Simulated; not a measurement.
# Free-standing triangular Ni monolayer, spacing 2.48 A: how its atoms lie

Free-standing triangular Ni monolayer, spacing 2.48 A; a = 2.480 Å in the plane. The atoms were relaxed with PBEsol.

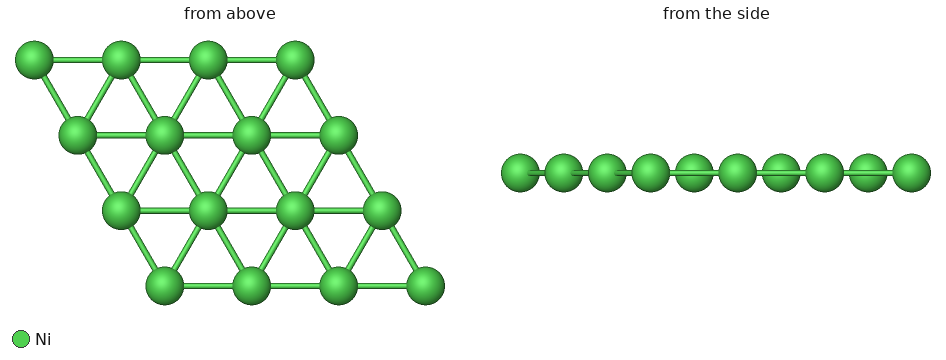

All atoms lie in one plane. Each Ni has six Ni neighbours, 2.48 Å away.

The run (relaxation of atoms, PBEsol, spin-polarised, Ni, 1 atom, k-mesh 16×16×1, cutoff 420 eV) took 2.1 s on 4 threads of Arm Neoverse V1, shared host.
